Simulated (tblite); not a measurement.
# Molecular dynamics, with input and output: C4H6Se

C4H6Se, SMILES [Se]=CC1CC1, computed with GFN2-xTB Langevin dynamics, gas phase (tblite 0.8.0).

It belongs to a series of runs on one base structure; here: constitutional isomer.

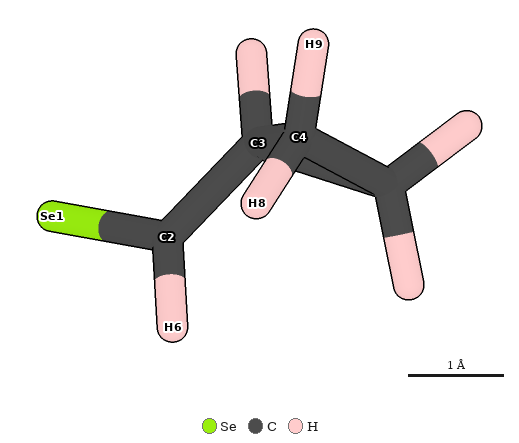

The structure as given in the input (stick view, seen at a tilt; atoms are numbered from 1 in the order of the input). Bond lengths as drawn: C–C 1.44 to 1.52 Å, C–H 1.08 to 1.09 Å and C–Se 1.76 Å.

**The input**
```
{"job": {"kind": "md", "xc": "GFN2-xTB", "basis": "xTB", "temperature": 600, "steps": 2000, "every": 50}, "charge": 0, "multiplicity": 1}
Se     2.945306    -1.073900    -0.119191
C      1.452896    -0.183235    -0.398413
C      0.214297    -0.403668     0.308140
C     -0.696152     0.779642     0.588863
C     -1.099162    -0.215091    -0.432236
H      1.438209     0.596150    -1.155858
H      0.249467    -1.184928     1.056904
H     -0.362754     1.752020     0.259731
H     -1.201171     0.785620     1.542149
H     -1.046139     0.062545    -1.474052
H     -1.889373    -0.912485    -0.202000
```

The first line tells a small driver script what to run in tblite; the rest is the geometry in Å.

Hardware: 1 CPU thread, shared host.

Run as:
```bash
OMP_NUM_THREADS=1 python <driver script> task.json out
```

**Log**
```
t/fs     T/K      E/eV
    0.0   526.4   -401.22570
   25.0   391.1   -400.76237
   50.0   373.8   -400.46247
   75.0   546.0   -400.74044
  100.0   521.3   -400.62527
  125.0   456.9   -400.50237
  150.0   665.7   -400.67772
  175.0   629.6   -400.59275
  200.0   606.0   -400.41760
  225.0   709.9   -400.46935
  250.0   591.4   -400.29677
  275.0   762.2   -400.44622
  300.0   636.1   -400.38739
  325.0   653.6   -400.48637
  350.0   680.2   -400.64175
  375.0   533.5   -400.53230
  400.0   480.0   -400.55199
  425.0   302.6   -400.68981
  450.0   384.2   -400.79077
  475.0   519.1   -400.72675
  500.0   481.5   -400.87620
  525.0   483.2   -400.75152
  550.0   395.2   -400.53327
  575.0   612.1   -400.69291
  600.0   423.9   -400.57679
  625.0   565.6   -400.62899
  650.0   597.2   -400.47021
  675.0   458.0   -400.42800
  700.0   491.9   -400.58465
  725.0   544.9   -400.55032
  750.0   678.5   -400.56209
  775.0   632.2   -400.62817
  800.0   413.3   -400.34746
  825.0   546.8   -400.68469
  850.0   544.6   -400.41123
  875.0   645.1   -400.45987
  900.0   514.0   -400.31684
  925.0   574.1   -400.47770
  950.0   541.6   -400.57100
  975.0   715.3   -400.55406
 1000.0   620.1   -400.36397
```

**Trajectory as extended XYZ (Å, eV, eV/Å), 19 of the 41 frames kept, from step=0 to step=40**
```
11
Properties=species:S:1:pos:R:3:forces:R:3 step=0 time_fs=0.0 energy=-401.22570 temperature=526.4
Se    2.9453   -1.0739   -0.1192    0.0035   0.0032  -0.0043
C     1.4529   -0.1832   -0.3984   -0.0006  -0.0013   0.0032
C     0.2143   -0.4037    0.3081   -0.0047  -0.0019  -0.0030
C    -0.6962    0.7796    0.5889   -0.0049   0.0002  -0.0012
C    -1.0992   -0.2151   -0.4322   -0.0008  -0.0042   0.0015
H     1.4382    0.5962   -1.1559    0.0020  -0.0006   0.0020
H     0.2495   -1.1849    1.0569   -0.0038   0.0024  -0.0037
H    -0.3628    1.7520    0.2597    0.0026  -0.0029   0.0007
H    -1.2012    0.7856    1.5421    0.0032   0.0073   0.0016
H    -1.0461    0.0625   -1.4741    0.0037   0.0002   0.0063
H    -1.8894   -0.9125   -0.2020   -0.0001  -0.0022  -0.0032
11
Properties=species:S:1:pos:R:3:forces:R:3 step=2 time_fs=50.0 energy=-400.46247 temperature=373.8
Se    2.8825   -1.1467   -0.0315   -0.2469  -0.0574   0.1112
C     1.3512   -0.3912   -0.4681   -0.9686   0.1467   0.5929
C     0.0533   -0.5117    0.2423    0.8166  -0.2816   1.4183
C    -0.7171    0.7288    0.7688    2.7394   4.0671   1.1369
C    -1.2147   -0.0036   -0.3749   -1.0717  -0.3259  -0.1093
H     1.3594    0.2355   -1.3585   -0.2215   0.0059   0.1134
H     0.0218   -1.2771    1.0753    0.0322   0.3322  -1.5017
H    -0.0891    1.7047    0.6009   -1.1588  -1.5180  -0.2010
H    -1.1597    0.9481    1.8005    0.3518  -1.4222  -1.5919
H    -1.3169    0.4117   -1.3821    0.4669  -0.2087   0.5100
H    -2.0700   -0.5378   -0.0343   -0.7394  -0.7380  -0.4790
11
Properties=species:S:1:pos:R:3:forces:R:3 step=4 time_fs=100.0 energy=-400.62527 temperature=521.3
Se    2.7689   -1.3167    0.0890   -0.1535   0.1824  -0.1503
C     1.3184   -0.4002   -0.3716    0.9914  -0.2679  -0.4517
C     0.0375   -0.6846    0.1730   -1.1580   1.5962   0.8300
C    -0.6402    0.6452    0.7358   -0.5542  -3.1343  -2.0491
C    -1.2013   -0.1218   -0.4359   -0.8093   0.3434   0.0347
H     1.4344    0.4243   -1.1001   -0.2401  -0.4032   0.4794
H    -0.1427   -1.5522    0.7345    0.4401  -0.9885   0.7999
H    -0.0853    1.4979    0.7226    1.1639   1.9897  -0.4582
H    -1.3261    0.5442    1.4957   -0.6782  -0.1606   2.1137
H    -1.0309    0.2215   -1.4402   -0.6061   0.1969  -0.1912
H    -2.1930   -0.6245   -0.1584    1.6040   0.6459  -0.9572
11
Properties=species:S:1:pos:R:3:forces:R:3 step=7 time_fs=175.0 energy=-400.59275 temperature=629.6
Se    2.8468   -1.6168    0.0797   -0.7868   0.3911  -0.3437
C     1.4434   -0.5201   -0.1739    0.7576   0.0351   1.2857
C     0.0767   -0.8153    0.1372   -1.0239   0.9681   0.3358
C    -0.9188    0.3308    0.6969    2.3100  -1.5523  -3.8204
C    -1.0876   -0.3545   -0.6655   -1.0639   1.0911   0.7644
H     1.6699    0.5463   -0.1901    0.0044  -0.1179  -0.5483
H    -0.2258   -1.7994    0.4314    0.7405  -0.4978   0.7188
H    -0.5670    1.3405    0.6516    0.3549   0.1921  -0.1054
H    -1.5118    0.1544    1.4967   -1.5312  -0.9195   2.0217
H    -1.0586    0.2710   -1.5199    0.6195   0.5512  -0.5910
H    -1.8419   -1.1026   -0.8230   -0.3811  -0.1413   0.2825
11
Properties=species:S:1:pos:R:3:forces:R:3 step=9 time_fs=225.0 energy=-400.46935 temperature=709.9
Se    2.7551   -1.8071   -0.1083   -0.0383   0.9106  -0.4698
C     1.5547   -0.4615   -0.1565   -0.9034  -3.1003   2.3279
C     0.1902   -0.9234    0.3168    0.0539   2.0340  -2.1530
C    -0.8702    0.0530    0.7361    0.3644   0.9667  -1.0732
C    -0.8464   -0.3785   -0.7469   -0.8340  -1.3703   3.1328
H     1.8476    0.5591   -0.1278   -0.1288   0.4913  -0.3902
H    -0.0136   -1.9263    0.6204    0.6585  -0.4309   0.0034
H    -0.5844    1.1029    1.0184   -0.3371  -1.2287  -0.3644
H    -1.6613   -0.3973    1.3494    0.3560   0.4786  -0.3860
H    -0.4726    0.1175   -1.5746    0.6337   1.3924  -0.7886
H    -1.6606   -1.0342   -1.0410    0.1751  -0.1434   0.1611
11
Properties=species:S:1:pos:R:3:forces:R:3 step=11 time_fs=275.0 energy=-400.44622 temperature=762.2
Se    2.8764   -1.9509   -0.3180   -1.3008   0.1580   0.0679
C     1.4812   -0.8410    0.0343    1.1680  -0.6998   0.3303
C     0.0368   -1.1125    0.2147    0.5731   2.0001   0.5743
C    -0.7541    0.1044    0.7597    0.6540  -0.2010   0.4392
C    -0.9405   -0.3345   -0.6213    0.9611   1.4915  -1.7309
H     1.9615    0.1110    0.3177   -1.2260   0.0369  -0.2920
H    -0.2594   -2.0159    0.6456   -0.0715  -1.4654   0.1152
H    -0.2660    0.9862    1.1284    0.3258   0.1357  -0.3253
H    -1.6323   -0.1309    1.3122   -0.2498  -0.1908   0.8650
H    -0.4278    0.2098   -1.4573   -0.8539  -0.4063   0.7435
H    -1.9727   -0.5762   -0.7570    0.0202  -0.8589  -0.7874
11
Properties=species:S:1:pos:R:3:forces:R:3 step=13 time_fs=325.0 energy=-400.48637 temperature=653.6
Se    2.9205   -2.1628   -0.2778   -1.4939   1.5689   0.4222
C     1.6195   -0.8228   -0.0515    2.0592  -1.5883  -0.8047
C     0.2644   -1.1775    0.3156    0.7946  -0.1092   0.5573
C    -0.6267    0.0259    0.8503   -0.3878  -1.8484   0.8898
C    -0.7635   -0.4973   -0.5064   -0.0300   1.6592  -2.6701
H     1.9830    0.1446   -0.4645   -0.8424  -0.5843   0.6761
H     0.2075   -2.2951    0.5424   -0.4227   1.7945   0.1040
H    -0.0795    0.8953    1.1400    0.2241   0.4112  -0.4730
H    -1.4578   -0.1444    1.5593    0.6754  -0.3445  -0.3800
H    -0.4733    0.1471   -1.3926    0.2209  -0.5618   1.1289
H    -1.5740   -1.0750   -0.8840   -0.7974  -0.3974   0.5494
11
Properties=species:S:1:pos:R:3:forces:R:3 step=16 time_fs=400.0 energy=-400.55199 temperature=480.0
Se    2.8851   -2.3124   -0.3329    0.4049   0.4423  -0.4814
C     1.7496   -0.9658   -0.1673   -0.3057  -0.7962   1.5913
C     0.4398   -1.3111    0.4326    0.3624   0.9019   0.0995
C    -0.2254   -0.0852    1.0369    0.9305   0.8009  -1.1826
C    -0.8186   -0.7308   -0.1939   -0.1648  -0.5790   1.0511
H     2.0272    0.0794    0.0281    0.2511  -0.4544  -0.9680
H     0.4802   -2.2713    0.9294   -0.5379   0.0123  -0.0986
H     0.4165    0.8294    0.8844   -1.0675  -0.7903   0.3181
H    -0.7370   -0.0981    1.9805   -0.1111  -0.1951  -0.0215
H    -0.6409   -0.3524   -1.2083   -0.6829   0.0038   0.7284
H    -1.7417   -1.3049    0.0908    0.9211   0.6539  -1.0363
11
Properties=species:S:1:pos:R:3:forces:R:3 step=18 time_fs=450.0 energy=-400.79077 temperature=384.2
Se    3.0276   -2.4265   -0.4199   -1.3319   0.6266   0.3841
C     1.6274   -1.2984   -0.2018    0.2862   0.0257   0.5899
C     0.4506   -1.3525    0.6893   -0.3529   1.2340  -1.4190
C    -0.2516   -0.0608    1.1955   -0.2725  -1.1143  -1.3481
C    -0.8833   -0.8509    0.0822    0.7367   0.9101  -1.1935
H     1.7062   -0.3801   -0.7718   -0.0795   0.0824  -0.1085
H     0.3477   -2.2620    1.1843   -0.0400  -1.1180   1.1725
H     0.2327    0.8395    0.8485   -0.0596   0.1036   0.4593
H    -0.9021   -0.0221    2.0579    0.8573  -0.0651   0.3748
H    -0.8205   -0.3723   -0.9379   -0.1603  -0.8083   1.0889
H    -1.7959   -1.4184    0.2503    0.4167   0.1234  -0.0004
11
Properties=species:S:1:pos:R:3:forces:R:3 step=20 time_fs=500.0 energy=-400.87620 temperature=481.5
Se    3.1437   -2.3948   -0.3848    0.5492  -0.3664  -0.1960
C     1.7471   -1.3520   -0.3288    0.1483   0.2633   0.3103
C     0.6989   -1.4919    0.6628    0.9933   0.2649  -0.9491
C    -0.0265   -0.1900    0.9071    0.3242  -0.3750   1.4202
C    -0.6837   -1.2064    0.1314   -0.2495  -0.5732  -1.7638
H     1.7230   -0.4539   -0.9481   -0.1625  -0.2989  -0.1423
H     0.9804   -2.1772    1.4569   -0.6659  -0.0154  -0.1199
H     0.4110    0.6880    0.5386    0.1345   0.9470  -0.4153
H    -0.3708   -0.2193    1.9039   -0.2858   0.8759   1.0461
H    -0.8180   -1.0893   -0.9499    0.1899  -0.1230   0.4348
H    -1.4599   -1.7333    0.5994   -0.9757  -0.5992   0.3750
11
Properties=species:S:1:pos:R:3:forces:R:3 step=22 time_fs=550.0 energy=-400.53327 temperature=395.2
Se    3.3401   -2.4798   -0.3283   -0.0151  -0.3629   0.1700
C     1.8284   -1.6038   -0.3700   -0.7324   2.4638  -0.9001
C     0.7994   -1.4292    0.6564    1.2043  -1.4356   0.9029
C     0.0237   -0.1216    0.8172    1.3731   0.9648  -0.9831
C    -0.6802   -1.3145    0.2843    0.5552  -0.1377   3.3646
H     1.7347   -0.8101   -1.1866   -0.0153  -1.1323   0.5486
H     1.1797   -2.0506    1.5212   -1.1506   0.8631  -0.4104
H     0.3663    0.6619    0.0097   -0.8288  -1.1311   2.0330
H    -0.1283    0.1658    1.9039    0.0561  -0.0144  -1.8409
H    -0.8494   -1.5374   -0.6947   -0.7524   0.0789  -2.2903
H    -1.3826   -1.7354    1.0184    0.3059  -0.1565  -0.5944
11
Properties=species:S:1:pos:R:3:forces:R:3 step=24 time_fs=600.0 energy=-400.57679 temperature=423.9
Se    3.4398   -2.5020   -0.2978   -0.7747   0.1685  -0.1978
C     1.8926   -1.6097   -0.4443    1.5075  -0.3713   1.5108
C     0.9715   -1.3845    0.6530   -0.2119   0.6830  -2.2463
C     0.3207   -0.0074    0.6457   -1.6544  -1.1497   0.8788
C    -0.4634   -1.2863    0.2423   -1.1912   1.4125  -1.1804
H     1.7799   -0.9046   -1.2083   -0.1496   0.4986  -1.4389
H     1.1325   -1.9871    1.4725    0.4590  -0.5774   1.9490
H     0.4586    0.6600   -0.1708    0.5994   0.1367  -0.4925
H     0.0920    0.5946    1.5534    0.2219  -1.0983  -0.4699
H    -0.7444   -1.3151   -0.9019    0.5344  -0.1812   2.4090
H    -1.2239   -1.7227    0.9244    0.6597   0.4786  -0.7217
11
Properties=species:S:1:pos:R:3:forces:R:3 step=27 time_fs=675.0 energy=-400.42800 temperature=458.0
Se    3.4486   -2.2818   -0.1329    0.8384  -0.5019   0.3988
C     1.9700   -1.4569   -0.4532   -1.6858   0.9548  -1.8970
C     0.7647   -1.3963    0.4145    0.2863   0.5010  -1.1892
C     0.1233    0.0135    0.4327   -1.8331  -2.8690   2.8039
C    -0.6127   -1.1244   -0.2115   -0.2982  -0.2552   1.2909
H     1.9075   -0.9400   -1.5553   -0.2661  -0.8556   2.5052
H     0.7673   -2.0334    1.3352    0.1477   0.8049  -0.9662
H     0.5697    0.7670   -0.0640    1.2384   1.8925  -2.0147
H    -0.2130    0.3900    1.4179    0.0506  -0.4955  -0.4787
H    -1.0047   -1.1351   -1.1975    1.1368   0.2693  -1.2450
H    -1.4281   -1.6635    0.2894    0.3850   0.5548   0.7920
11
Properties=species:S:1:pos:R:3:forces:R:3 step=29 time_fs=725.0 energy=-400.55032 temperature=544.9
Se    3.4055   -2.1492   -0.1195    0.1708  -0.7387   0.3211
C     1.8878   -1.3288   -0.4466   -0.6410  -1.3598   2.0126
C     0.5721   -1.4616    0.2193    1.6027   0.5382  -0.2174
C    -0.1106   -0.0787    0.5099    1.5412   0.0954  -3.3275
C    -0.6186   -1.0268   -0.5494   -0.3757   0.2589  -0.5023
H     2.0706   -0.5109   -1.0345   -0.4319   1.9663  -1.5864
H     0.4447   -2.3488    0.8706    0.2071   0.9728  -0.1547
H     0.3583    0.8794    0.0163   -0.4777  -1.9786   1.0322
H    -0.4768    0.1654    1.4429   -1.0394  -0.1420   1.4072
H    -0.4869   -0.7686   -1.6108    0.0395   0.1808   0.6352
H    -1.4480   -1.6980   -0.4494   -0.5955   0.2066   0.3800
11
Properties=species:S:1:pos:R:3:forces:R:3 step=31 time_fs=775.0 energy=-400.62817 temperature=632.2
Se    3.1977   -2.1088   -0.1246    0.4951  -0.0651  -0.1987
C     1.9047   -1.0315   -0.6255    1.0495   1.4214  -0.2669
C     0.5905   -1.2608   -0.2024   -1.1680  -1.1868   0.8326
C    -0.4021   -0.3436    0.4764   -0.6373  -2.1014  -0.5785
C    -0.6980   -0.8830   -0.9203   -0.0044  -0.7205   1.7397
H     2.1059   -0.0768   -1.1239    0.1771  -0.3156  -0.1340
H     0.6038   -2.1926    0.3528   -0.5091  -0.4807  -0.2642
H    -0.2395    0.6588    0.4171    0.5700   2.5154   0.4900
H    -0.8074   -0.7504    1.4120   -0.0835   0.3366  -0.7223
H    -0.5154   -0.0790   -1.6192   -0.6192  -0.5972  -0.4998
H    -1.4382   -1.7139   -1.0176    0.7299   1.1940  -0.3978
11
Properties=species:S:1:pos:R:3:forces:R:3 step=33 time_fs=825.0 energy=-400.68469 temperature=546.8
Se    3.0896   -2.1167   -0.1842    0.4306  -0.2951   0.0963
C     1.7602   -1.0538   -0.5762    0.9412   0.8702  -0.4476
C     0.3871   -1.3930   -0.4601   -0.3248  -0.9518   1.5003
C    -0.4411   -0.2647    0.1725   -1.6458   0.0892   1.0792
C    -0.6277   -0.6783   -1.2720    0.6949   0.8842   1.8062
H     2.0061   -0.0171   -0.9337   -0.3521  -0.8755   0.3035
H     0.1317   -2.4530   -0.1683    0.5133   1.1981  -0.2031
H     0.0293    0.6864    0.5353   -0.2566  -1.0832  -0.9438
H    -1.3262   -0.4875    0.8683    1.5320  -0.0980  -0.9247
H    -0.2296    0.0371   -1.9333   -0.2621   0.2184  -1.2069
H    -1.4219   -1.3515   -1.3716   -1.2705   0.0435  -1.0593
11
Properties=species:S:1:pos:R:3:forces:R:3 step=36 time_fs=900.0 energy=-400.31684 temperature=514.0
Se    2.9875   -2.2392   -0.2879   -0.9603   1.0157  -0.5032
C     1.6746   -1.0857   -0.7510    0.0074   0.3048   0.4833
C     0.2828   -1.4113   -0.8927   -2.5359   0.5224  -0.4985
C    -0.7954   -0.5098   -0.1537    4.7913   3.4026   1.0610
C    -0.6710   -0.3810   -1.6010    1.0037   0.7380  -0.2541
H     1.7847    0.0391   -0.8115    0.5302  -1.2726   0.1282
H    -0.1244   -2.4339   -1.0630    0.9894   0.6049   0.4384
H    -0.3629    0.3697    0.5882   -0.5986  -1.9755  -1.9935
H    -1.5598   -0.9027    0.3641   -2.4800  -1.6705   0.9925
H    -0.2385    0.5234   -2.1441   -0.5594  -1.2761   1.0896
H    -1.5451   -0.7790   -2.0541   -0.1877  -0.3937  -0.9436
11
Properties=species:S:1:pos:R:3:forces:R:3 step=38 time_fs=950.0 energy=-400.57100 temperature=541.6
Se    2.8020   -2.1988   -0.3150    1.0863  -0.6418   0.0637
C     1.6376   -0.9303   -0.3825   -1.6894   1.3019   0.2221
C     0.2533   -1.2555   -0.7424   -0.3376   0.3553  -0.5251
C    -1.0430   -0.7228   -0.1845   -1.2768  -2.7865  -2.8691
C    -0.7204   -0.4773   -1.6526    0.9583   0.9227   0.6365
H     1.8644    0.1054   -0.0607   -0.0897  -0.5579  -0.3093
H     0.1433   -2.2761   -0.9356    0.2334  -1.6618  -0.2966
H    -0.9894   -0.0127    0.5156    0.0306   2.6461   2.1601
H    -1.8904   -1.5038    0.0038    1.6614   1.3939  -0.3048
H    -0.3359    0.4656   -2.1166   -0.5254  -0.5633   1.1137
H    -1.2654   -1.0127   -2.4078   -0.0512  -0.4086   0.1090
11
Properties=species:S:1:pos:R:3:forces:R:3 step=40 time_fs=1000.0 energy=-400.36397 temperature=620.1
Se    2.7968   -2.0928   -0.4716   -2.2294   0.9671   0.3383
C     1.1694   -1.1868   -0.1862    3.7154  -0.9324   0.3314
C    -0.1342   -1.5589   -0.4812   -2.8389   0.1992  -0.6254
C    -1.2374   -0.5648    0.0814    1.5458  -0.0877  -0.7171
C    -0.7659   -0.4127   -1.3396   -1.7111  -1.0581   0.0667
H     1.2925   -0.2025    0.2517    0.0904   0.0146  -0.1071
H    -0.4578   -2.6390   -0.6920    0.6888   1.7587   0.2092
H    -0.9523    0.1991    0.8946   -0.6018  -1.4451  -1.4876
H    -2.1935   -1.0328    0.0539   -0.4979  -0.0049   0.8989
H    -0.2714    0.4486   -1.6437    1.5366   1.1226   0.0399
H    -1.4437   -0.6252   -2.2019    0.3020  -0.5340   1.0529
```

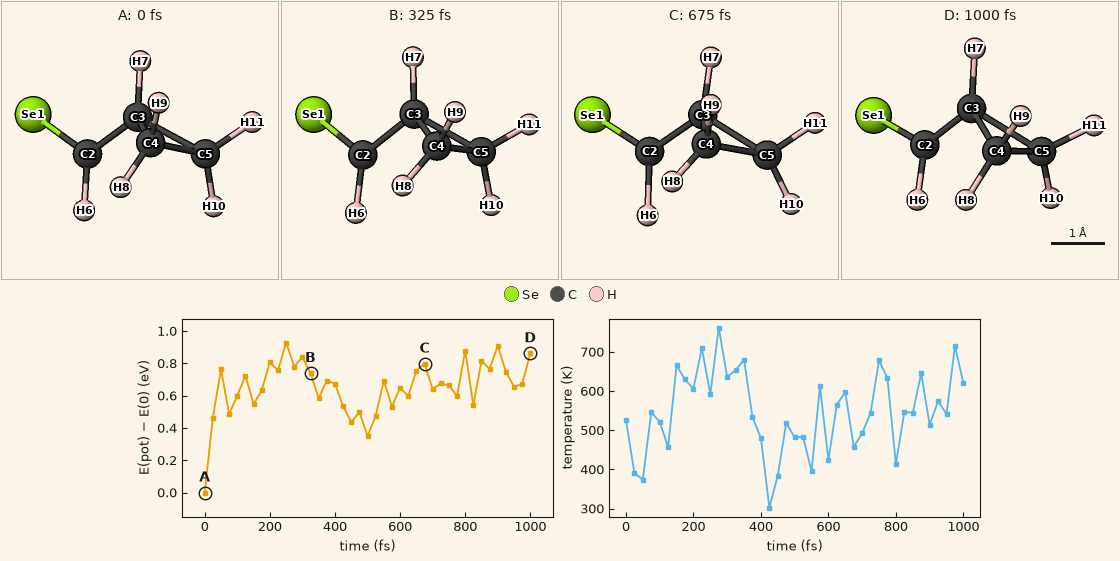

Frames of the molecular dynamics (ball-and-stick, seen at a tilt) above the curves, on which the letters mark them. The trajectory kept here has 41 frames over 1000 fs. The temperature starts at 526 K, ranges from 303 to 762 K and averages 547 K over the second half. The potential energy ends 0.862 eV above its first value. After an unweighted best fit of the last frame on the first, the root-mean-square displacement is 0.24 Å, and Se1 has moved furthest (0.51 Å).

**Results in brief**

- outcome: finished
- mean temperature over the second half: 547 K
- trajectory: 41 frames kept, 1000 fs
- wall time: 14 s
- peak memory: 0.19 GiB
